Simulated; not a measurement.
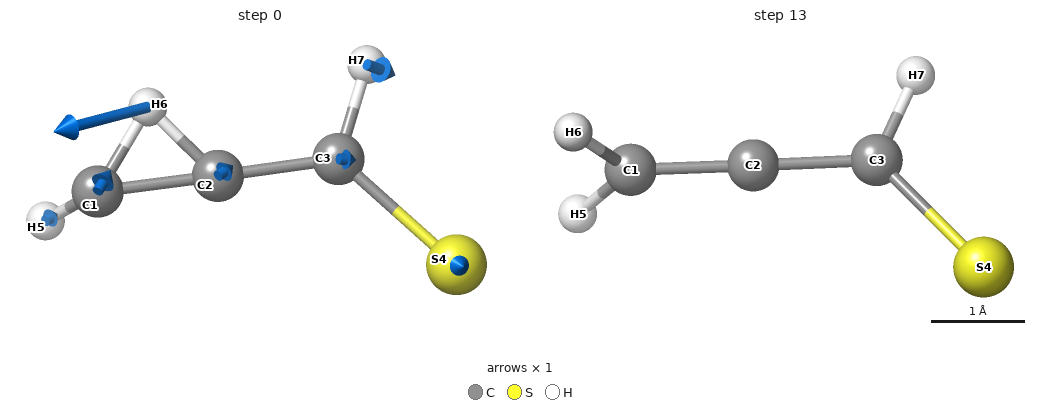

The structure of C3H3S (charge −1) before (left) and after (right) a relaxation, at one scale. The blue arrows give the displacements, at their true length.

The picture is a ball-and-stick view, seen face on.



Method: RKS PBE-D4/def2-SVPD.

Input file:
```yaml
crystal:
  periodic: [false, false, false]
  atoms:
    - {symbol: C, position_ang: [-0.591103, 1.231133, 0.047038]}
    - {symbol: C, position_ang: [0.013135, 0.071125, 0.012502]}
    - {symbol: C, position_ang: [0.631034, -1.088228, -0.018655]}
    - {symbol: S, position_ang: [-0.010407, -2.663826, -0.374288]}
    - {symbol: H, position_ang: [-0.682090, 1.867159, -0.836443]}
    - {symbol: H, position_ang: [0.387952, 0.991645, 0.380950]}
    - {symbol: H, position_ang: [1.699809, -1.034203, 0.214876]}
basis:
  gaussian: {orbitals: def2-SVPD}
total_charge: -1
hamiltonian: {xc: pbe, dispersion: d4}
relax: {f_tol: 0.03, max_steps: 250}
```

Launched with:
```bash
dft run in.yaml --threads 2 --pin off --events-out ev --progress --plain --max-ram 4352MiB
```

Describe what moved and what it gained.

H6 moves most after the best rigid fit: 1.27 Å. By element the largest moves are H 1.27 Å, C 0.33 Å, S 0.24 Å. Some distances before and after: C2–H6 1.060 → 2.137 Å, C1–H6 1.062 → 1.110 Å, C3–S4 1.738 → 1.758 Å, C2–C3 1.314 → 1.333 Å. Bonds break: C2–H6 (1.06 → 2.14 Å). Bond angles that change, for instance: C2–C1–H6 51.9° → 122.6°, H5–C1–H6 117.5° → 114.9°. Over 13 geometry steps the energy falls by 88.2 kcal/mol. The largest force component goes from 6.7 to 0.018 eV/Å. The run took 39 s on 2 threads of Intel Xeon Platinum 8175M @ 2.50GHz, with other jobs on the host.
